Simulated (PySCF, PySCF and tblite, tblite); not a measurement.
# C₇H₉N: a scan of ring puckering

Aim: follow energy and NMR parameters of C₇H₉N (`N#C/C=C\C1CCC1`) along ring puckering.

Computed with tblite 0.8.0 (tight binding) and PySCF 2.14.0 (DFT, with response routines of our own); each step states its level. Atoms count from 0 throughout.

### Step 1. The molecule as given

17 atoms, charge 0, multiplicity 1; geometry from: force field or distance geometry start.

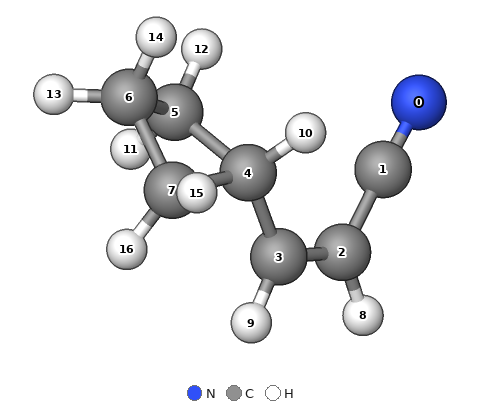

The starting geometry (nitrogen blue, carbon grey, hydrogen white), atoms numbered.

### Step 2. GFN2-xTB relaxation, start minimum

Job settings and geometry (Å):

```
{"job": {"xc": "GFN2-xTB", "basis": "xTB", "kind": "relax"}, "charge": 0, "multiplicity": 1}
N      2.343900     0.839900     2.697900
C      2.353400     0.509100     1.580000
C      2.404900     0.088300     0.232200
C      1.332700    -0.331600    -0.477400
C     -0.024200    -0.437400     0.136100
C     -0.811200     0.898900     0.251600
C     -2.074800     0.108000    -0.118500
C     -1.142200    -0.886100    -0.836900
H      3.369900     0.136200    -0.255800
H      1.458500    -0.637500    -1.501900
H     -0.031600    -1.028100     1.054300
H     -0.544000     1.662100    -0.483100
H     -0.819400     1.356800     1.258200
H     -2.795300     0.627600    -0.746500
H     -2.598300    -0.315900     0.751500
H     -1.443800    -1.940700    -0.756100
H     -0.985400    -0.637700    -1.893700
```

Run with:

```
OMP_NUM_THREADS=1 python ens_run.py task.json out
```

The driver reads the study from task.json and runs its stages one after another.

What it wrote:

```text
step      E/eV     max force
  0    -609.83625    2.212
  1    -609.82817    6.304
  2    -609.93972    1.345
  3    -609.97234    0.830
  4    -609.99027    0.242
  5    -609.99921    0.275
  6    -610.00140    0.134
  7    -610.00320    0.117
  8    -610.00504    0.153
  9    -610.00658    0.127
 10    -610.00782    0.091
 11    -610.00910    0.090
 12    -610.01055    0.127
 13    -610.01213    0.136
 14    -610.01371    0.111
 15    -610.01544    0.115
 16    -610.01764    0.132
 17    -610.02038    0.173
 18    -610.02315    0.163
 19    -610.02557    0.132
 20    -610.02750    0.110
 21    -610.02905    0.121
 22    -610.03033    0.080
 23    -610.03129    0.078
 24    -610.03207    0.077
 25    -610.03293    0.082
 26    -610.03382    0.084
 27    -610.03446    0.054
 28    -610.03488    0.048
 29    -610.03527    0.046
 30    -610.03582    0.070
 31    -610.03651    0.078
 32    -610.03728    0.074
 33    -610.03809    0.066
 34    -610.03892    0.069
 35    -610.03963    0.060
 36    -610.04009    0.052
 37    -610.04040    0.054
 38    -610.04069    0.057
 39    -610.04098    0.049
 40    -610.04125    0.037
 41    -610.04150    0.046
 42    -610.04174    0.048
 43    -610.04197    0.036
 44    -610.04219    0.039
 45    -610.04238    0.034
 46    -610.04258    0.037
 47    -610.04278    0.042
 48    -610.04297    0.033
 49    -610.04314    0.031
 50    -610.04330    0.040
 51    -610.04348    0.044
 52    -610.04367    0.036
 53    -610.04384    0.041
 54    -610.04399    0.040
 55    -610.04413    0.035
 56    -610.04428    0.036
 57    -610.04443    0.042
 58    -610.04457    0.037
 59    -610.04471    0.030
 60    -610.04486    0.034
 61    -610.04502    0.036
 62    -610.04519    0.035
 63    -610.04538    0.042
 64    -610.04563    0.055
 65    -610.04591    0.049
 66    -610.04605    0.239
 67    -610.04636    0.042
 68    -610.04653    0.060
 69    -610.04666    0.067
 70    -610.04675    0.044
 71    -610.04685    0.021
 72    -610.04697    0.044
 73    -610.04708    0.052
 74    -610.04722    0.037
 75    -610.04735    0.033
 76    -610.04744    0.022
 77    -610.04752    0.027
 78    -610.04764    0.037
 79    -610.04785    0.048
 80    -610.04814    0.071
 81    -610.04842    0.044
 82    -610.04788    0.274
 83    -610.04883    0.034
 84    -610.04904    0.032
 85    -610.04681    0.585
 86    -610.04965    0.057
 87    -610.05000    0.037
 88    -610.04753    0.710
 89    -610.05061    0.043
 90    -610.05107    0.047
 91    -610.04823    0.798
 92    -610.05185    0.067
 93    -610.05236    0.103
 94    -610.04961    0.835
 95    -610.05342    0.127
 96    -610.05403    0.151
 97    -610.05217    0.810
 98    -610.05557    0.143
 99    -610.05632    0.162
100    -610.05624    0.647
101    -610.05878    0.149
102    -610.05977    0.101
103    -610.06054    0.665
104    -610.06325    0.097
105    -610.06438    0.078
106    -610.06493    0.307
107    -610.06697    0.090
108    -610.06766    0.104
109    -610.06852    0.077
110    -610.06922    0.082
111    -610.06993    0.072
112    -610.07021    0.086
113    -610.07053    0.063
114    -610.07077    0.084
115    -610.07104    0.044
116    -610.07134    0.037
117    -610.07172    0.039
118    -610.07204    0.035
119    -610.07229    0.044
120    -610.07246    0.030
121    -610.07261    0.023
122    -610.07274    0.032
123    -610.07284    0.020
124    -610.07299    0.025
125    -610.07314    0.024
126    -610.07327    0.019
127    -610.07335    0.030
128    -610.07338    0.020
129    -610.07341    0.027
130    -610.07343    0.025
131    -610.07345    0.012
132    -610.07346    0.019
133    -610.07348    0.023
134    -610.07349    0.024
135    -610.07352    0.028
136    -610.07357    0.028
137    -610.07364    0.027
138    -610.07374    0.029
139    -610.07387    0.030
140    -610.07404    0.040
141    -610.07431    0.049
142    -610.07472    0.096
143    -610.07526    0.106
144    -610.07471    0.194
145    -610.07586    0.139
146    -610.07604    0.152
147    -610.07681    0.040
148    -610.07712    0.204
149    -610.07760    0.061
150    -610.07802    0.044
151    -610.07865    0.045
152    -610.07889    0.045
153    -610.07921    0.047
154    -610.07956    0.050
155    -610.07974    0.033
156    -610.07987    0.025
157    -610.08000    0.024
158    -610.08007    0.020
159    -610.08009    0.014
160    -610.08011    0.010
161    -610.08013    0.008
162    -610.08015    0.011
163    -610.08017    0.011
164    -610.08018    0.009
165    -610.08018    0.005
166    -610.08019    0.004
167    -610.08019    0.004
168    -610.08019    0.003
```

The energy fell by 0.244 eV, and the atoms moved 0.68 Å (root mean square).

### Step 3. Relaxed scan, ring puckering

Job settings and geometry (Å):

```
{"job": {"xc": "GFN2-xTB", "basis": "xTB", "coordinate": [["t", [4, 5, 6, 7], 1]], "kind": "drive"}, "charge": 0, "multiplicity": 1}
N      2.760865    -0.553477     2.636239
C      2.611972    -0.271372     1.533889
C      2.456071     0.076463     0.178954
C      1.265714     0.177815    -0.417049
C     -0.036467    -0.054476     0.247965
C     -1.093582     1.062480     0.079995
C     -2.128412     0.013011    -0.347484
C     -1.003971    -1.024046    -0.470952
H      3.380026     0.258827    -0.354253
H      1.220729     0.449628    -1.464431
H      0.113150    -0.323796     1.294703
H     -0.839623     1.759291    -0.716920
H     -1.319956     1.625254     0.982234
H     -2.677090     0.231051    -1.261163
H     -2.838808    -0.225603     0.440705
H     -1.165800    -1.974483     0.031511
H     -0.711816    -1.214538    -1.502206
```

What it wrote:

```text
point  coordinate     E/eV
  0     -8.100     -610.07886
  1     -0.100     -610.07334
  2      7.900     -610.07114
  3     15.600     -610.05997
  4     22.400     -610.01128
  5     28.600     -609.89840
  6     34.200     -609.70501
```

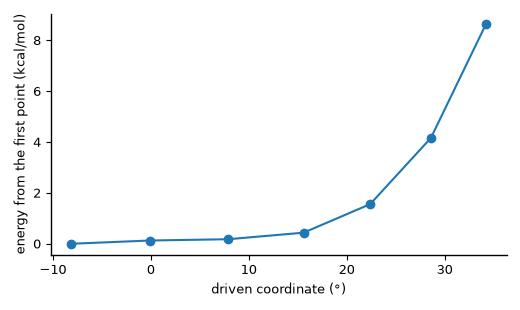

Energy along the scan.

### Step 4. Relaxed scan, ring puckering

job is that of step 3.

What it wrote:

```text
point  coordinate     E/eV
  0    -15.700     -610.07676
  1    -22.800     -610.04211
  2    -29.200     -609.94982
  3    -34.900     -609.78172
```

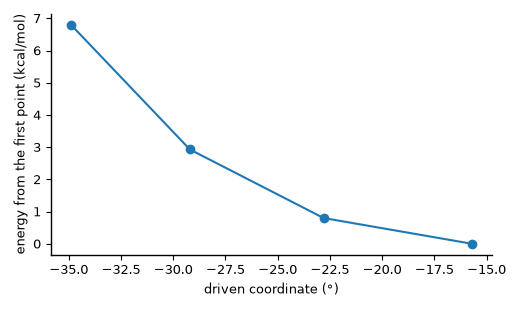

Energy along the scan.

### Step 5. Shieldings, coordinate held at -34.9: PBE0/pcSseg-1

Job settings and geometry (Å):

```
{"job": {"kind": "nmr", "xc": "PBE0", "basis": "pcSseg-1", "every": 1, "pop": false}, "charge": 0, "multiplicity": 1}
N      2.496823    -0.626584     2.774544
C      2.471333    -0.330376     1.666007
C      2.462277     0.035859     0.307394
C      1.338253     0.192595    -0.397477
C     -0.024541     0.000160     0.140431
C     -1.087641     1.074607    -0.153482
C     -2.100972    -0.068672    -0.041662
C     -1.008685    -0.932156    -0.672484
H      3.439348     0.185969    -0.132551
H      1.404584     0.478019    -1.439903
H     -0.006081    -0.277426     1.191228
H     -1.011414     1.458680    -1.165592
H     -1.163785     1.902789     0.552342
H     -3.043399     0.031598    -0.582041
H     -2.295879    -0.342623     0.989530
H     -0.985484    -1.995583    -0.438481
H     -0.913954    -0.775752    -1.740972
```

What it wrote:

```text
coarse grid: 14248 points
cycle   1  E = -326.3036117495  dE =  1.174e+00  |g| = 4.612e-01  |ddm| = 3.799e+00
cycle   2  E = -326.1872779131  dE =  1.163e-01  |g| = 8.701e-01  |ddm| = 1.184e+00
cycle   3  E = -326.3548623510  dE = -1.676e-01  |g| = 1.507e-01  |ddm| = 7.829e-01
cycle   4  E = -326.3599023226  dE = -5.040e-03  |g| = 4.391e-02  |ddm| = 1.375e-01
cycle   5  E = -326.3603106087  dE = -4.083e-04  |g| = 1.337e-02  |ddm| = 4.885e-02
cycle   6  E = -326.3603522404  dE = -4.163e-05  |g| = 3.733e-03  |ddm| = 1.509e-02
cycle   7  E = -326.3603552847  dE = -3.044e-06  |g| = 1.391e-03  |ddm| = 3.751e-03
final grid: 137800 points
cycle   8  E = -326.4094646855  dE = -4.759e-05  |g| = 8.278e-03  |ddm| = 4.631e-02
cycle   9  E = -326.4094582006  dE =  6.485e-06  |g| = 9.923e-03  |ddm| = 1.601e-02
cycle  10  E = -326.4094818237  dE = -2.362e-05  |g| = 1.454e-03  |ddm| = 8.703e-03
cycle  11  E = -326.4094822285  dE = -4.048e-07  |g| = 6.764e-04  |ddm| = 1.467e-03
cycle  12  E = -326.4094823248  dE = -9.627e-08  |g| = 1.401e-04  |ddm| = 5.662e-04
cycle  13  E = -326.4094823288  dE = -4.054e-09  |g| = 3.581e-05  |ddm| = 1.353e-04
cycle  14  E = -326.4094823291  dE = -2.677e-10  |g| = 1.599e-05  |ddm| = 4.599e-05
converged SCF energy = -326.4094823291

GIAO shielding tensors (ppm)
atom      isotropic    diamagn.    paramagn.     s11        s22        s33       span
  0 N      -56.825     340.806    -397.631   -212.078   -179.440    221.044    433.123
  1 C       65.753     260.431    -194.678    -48.403    -47.226    292.888    341.291
  2 C       84.432     253.803    -169.371    -13.621    110.124    156.792    170.412
  3 C       17.970     252.764    -234.794   -113.711     22.798    144.823    258.534
  4 C      139.010     248.613    -109.604    109.009    140.926    167.094     58.085
  5 C      152.759     249.728     -96.969    136.997    157.550    163.730     26.733
  6 C      161.811     252.592     -90.781    146.726    164.064    174.643     27.917
  7 C      149.424     250.246    -100.822    132.123    153.945    162.206     30.083
  8 H       26.544      26.959      -0.416     23.009     26.734     29.888      6.879
  9 H       25.040      31.694      -6.654     21.419     24.240     29.461      8.042
 10 H       28.419      35.281      -6.862     24.073     27.972     33.212      9.139
 11 H       30.131      32.064      -1.934     27.754     28.455     34.183      6.428
 12 H       29.684      31.124      -1.439     25.680     26.525     36.848     11.168
 13 H       29.940      30.063      -0.123     25.319     26.654     37.845     12.526
 14 H       29.951      31.843      -1.893     26.159     28.743     34.949      8.790
 15 H       29.610      31.361      -1.751     25.711     26.535     36.583     10.872
 16 H       30.104      32.213      -2.110     27.843     28.432     34.036      6.193
```

Run time: 26 s. Hardware: 1 thread of Arm Neoverse V1, shared host; peak memory 0.82 GiB.

In short: HOMO -7.74 eV, LUMO -1.36 eV; dipole 4.33 D.

### Step 6. Shieldings, coordinate held at -8.1: PBE0/pcSseg-1

Job settings and geometry (Å):

```
{"job": {"kind": "nmr", "xc": "PBE0", "basis": "pcSseg-1", "every": 1, "pop": false}, "charge": 0, "multiplicity": 1}
N      2.801075    -0.542312     2.608263
C      2.632134    -0.262509     1.508208
C      2.451567     0.082681     0.155531
C      1.250496     0.178952    -0.419234
C     -0.038608    -0.058310     0.269783
C     -1.097484     1.058575     0.110732
C     -2.114950     0.026654    -0.394887
C     -1.006624    -1.034207    -0.440278
H      3.365855     0.266697    -0.393734
H      1.185335     0.449415    -1.465842
H      0.133111    -0.325745     1.313576
H     -0.821435     1.798093    -0.638848
H     -1.358173     1.573007     1.032258
H     -2.581184     0.257744    -1.350001
H     -2.894454    -0.197803     0.329344
H     -1.206172    -1.953944     0.103749
H     -0.688073    -1.286423    -1.450304
```

What it wrote:

```text
coarse grid: 14248 points
cycle   1  E = -326.3086675070  dE =  1.138e+00  |g| = 4.664e-01  |ddm| = 3.838e+00
cycle   2  E = -326.1920416296  dE =  1.166e-01  |g| = 8.733e-01  |ddm| = 1.183e+00
cycle   3  E = -326.3608758108  dE = -1.688e-01  |g| = 1.551e-01  |ddm| = 7.827e-01
cycle   4  E = -326.3662085669  dE = -5.333e-03  |g| = 4.422e-02  |ddm| = 1.398e-01
cycle   5  E = -326.3666252592  dE = -4.167e-04  |g| = 1.323e-02  |ddm| = 4.863e-02
cycle   6  E = -326.3666651705  dE = -3.991e-05  |g| = 4.186e-03  |ddm| = 1.547e-02
cycle   7  E = -326.3666691260  dE = -3.956e-06  |g| = 1.415e-03  |ddm| = 4.084e-03
final grid: 137800 points
cycle   8  E = -326.4163213616  dE = -4.176e-05  |g| = 8.165e-03  |ddm| = 3.623e-02
cycle   9  E = -326.4163155872  dE =  5.774e-06  |g| = 9.674e-03  |ddm| = 1.555e-02
cycle  10  E = -326.4163383158  dE = -2.273e-05  |g| = 1.271e-03  |ddm| = 8.402e-03
cycle  11  E = -326.4163386160  dE = -3.002e-07  |g| = 6.279e-04  |ddm| = 1.299e-03
cycle  12  E = -326.4163386987  dE = -8.270e-08  |g| = 1.349e-04  |ddm| = 5.192e-04
cycle  13  E = -326.4163387025  dE = -3.819e-09  |g| = 2.955e-05  |ddm| = 1.202e-04
cycle  14  E = -326.4163387027  dE = -1.849e-10  |g| = 1.158e-05  |ddm| = 3.636e-05
converged SCF energy = -326.4163387027

GIAO shielding tensors (ppm)
atom      isotropic    diamagn.    paramagn.     s11        s22        s33       span
  0 N      -56.751     340.665    -397.417   -211.954   -180.985    222.686    434.640
  1 C       66.009     260.291    -194.282    -48.357    -46.945    293.331    341.688
  2 C       84.711     253.693    -168.982    -11.109    109.686    155.555    166.663
  3 C       16.534     254.903    -238.369   -115.258     21.860    142.999    258.257
  4 C      149.699     248.612     -98.912    129.163    157.233    162.703     33.540
  5 C      160.078     249.555     -89.477    147.769    149.533    182.934     35.165
  6 C      170.083     251.822     -81.739    160.236    166.152    183.862     23.626
  7 C      160.086     249.453     -89.367    147.837    149.464    182.957     35.119
  8 H       26.577      27.191      -0.615     22.943     26.891     29.896      6.953
  9 H       24.959      32.162      -7.203     21.292     24.609     28.977      7.685
 10 H       27.912      34.735      -6.824     24.061     26.853     32.821      8.760
 11 H       29.802      31.447      -1.645     26.977     28.315     34.114      7.137
 12 H       29.259      31.118      -1.859     25.980     26.936     34.861      8.881
 13 H       29.733      29.823      -0.089     26.182     26.910     36.107      9.925
 14 H       29.572      30.280      -0.708     26.708     26.829     35.180      8.471
 15 H       29.261      31.138      -1.878     25.990     26.930     34.862      8.872
 16 H       29.802      31.455      -1.654     26.977     28.304     34.124      7.148
```

Run time: 25 s. Hardware: 1 thread of Arm Neoverse V1, shared host; peak memory 0.84 GiB.

Key values: HOMO -7.81 eV, LUMO -1.35 eV; dipole 4.30 D.

### Step 7. Shieldings, coordinate held at 22.4: PBE0/pcSseg-1

Job settings and geometry (Å):

```
{"job": {"kind": "nmr", "xc": "PBE0", "basis": "pcSseg-1", "every": 1, "pop": false}, "charge": 0, "multiplicity": 1}
N      3.106487    -0.464350     2.321743
C      2.760156    -0.200100     1.260029
C      2.362353     0.127457    -0.049882
C      1.085564     0.179286    -0.436207
C     -0.069111    -0.099159     0.447679
C     -1.183271     0.969225     0.357748
C     -1.848764     0.125166    -0.734991
C     -1.093679    -1.086223    -0.176896
H      3.174924     0.338762    -0.732798
H      0.856384     0.439418    -1.460643
H      0.276549    -0.345669     1.454005
H     -0.871173     1.978246     0.091651
H     -1.772607     1.000919     1.269838
H     -1.515776     0.398535    -1.732500
H     -2.936106     0.075562    -0.726981
H     -1.656344    -1.605566     0.593319
H     -0.701819    -1.808437    -0.891599
```

What it wrote:

```text
coarse grid: 14248 points
cycle   1  E = -326.3091012107  dE =  1.158e+00  |g| = 4.626e-01  |ddm| = 3.796e+00
cycle   2  E = -326.1935037191  dE =  1.156e-01  |g| = 8.693e-01  |ddm| = 1.172e+00
cycle   3  E = -326.3606172576  dE = -1.671e-01  |g| = 1.526e-01  |ddm| = 7.768e-01
cycle   4  E = -326.3657653157  dE = -5.148e-03  |g| = 4.418e-02  |ddm| = 1.375e-01
cycle   5  E = -326.3661796989  dE = -4.144e-04  |g| = 1.339e-02  |ddm| = 4.908e-02
cycle   6  E = -326.3662198192  dE = -4.012e-05  |g| = 4.576e-03  |ddm| = 1.605e-02
cycle   7  E = -326.3662246971  dE = -4.878e-06  |g| = 1.379e-03  |ddm| = 4.328e-03
final grid: 137800 points
cycle   8  E = -326.4153108687  dE = -4.890e-05  |g| = 7.988e-03  |ddm| = 4.691e-02
cycle   9  E = -326.4153059481  dE =  4.921e-06  |g| = 9.332e-03  |ddm| = 1.544e-02
cycle  10  E = -326.4153270099  dE = -2.106e-05  |g| = 1.300e-03  |ddm| = 8.184e-03
cycle  11  E = -326.4153273286  dE = -3.187e-07  |g| = 6.132e-04  |ddm| = 1.333e-03
cycle  12  E = -326.4153274062  dE = -7.757e-08  |g| = 1.429e-04  |ddm| = 5.105e-04
cycle  13  E = -326.4153274104  dE = -4.188e-09  |g| = 4.362e-05  |ddm| = 1.377e-04
cycle  14  E = -326.4153274107  dE = -3.902e-10  |g| = 1.738e-05  |ddm| = 4.305e-05
converged SCF energy = -326.4153274107

GIAO shielding tensors (ppm)
atom      isotropic    diamagn.    paramagn.     s11        s22        s33       span
  0 N      -58.232     340.638    -398.870   -212.747   -181.172    219.222    431.969
  1 C       66.128     260.133    -194.006    -48.261    -47.013    293.657    341.918
  2 C       83.221     253.225    -170.004    -15.759    109.547    155.873    171.632
  3 C       19.614     255.341    -235.727   -118.694     16.828    160.710    279.404
  4 C      145.137     247.503    -102.366    132.189    146.681    156.543     24.354
  5 C      157.803     249.572     -91.769    141.655    158.838    172.915     31.260
  6 C      165.438     252.214     -86.777    148.979    166.219    181.115     32.137
  7 C      157.155     249.559     -92.404    140.620    158.087    172.758     32.138
  8 H       26.368      27.377      -1.009     22.827     26.532     29.744      6.917
  9 H       24.462      32.170      -7.708     20.521     23.528     29.336      8.815
 10 H       28.179      34.480      -6.301     22.975     27.239     34.324     11.349
 11 H       30.084      30.948      -0.864     26.696     27.184     36.370      9.673
 12 H       29.184      31.522      -2.338     26.274     27.273     34.006      7.732
 13 H       29.438      31.349      -1.910     26.050     28.257     34.008      7.958
 14 H       29.755      29.748       0.007     25.814     26.541     36.910     11.097
 15 H       29.175      31.567      -2.392     26.281     27.276     33.968      7.688
 16 H       30.074      30.996      -0.921     26.704     27.193     36.326      9.622
```

Wall time 27 s (1 thread of Arm Neoverse V1, shared host); peak memory 0.84 GiB.

In short: HOMO -7.81 eV, LUMO -1.33 eV; dipole 4.37 D.

(Continued in part 2 of 4.)
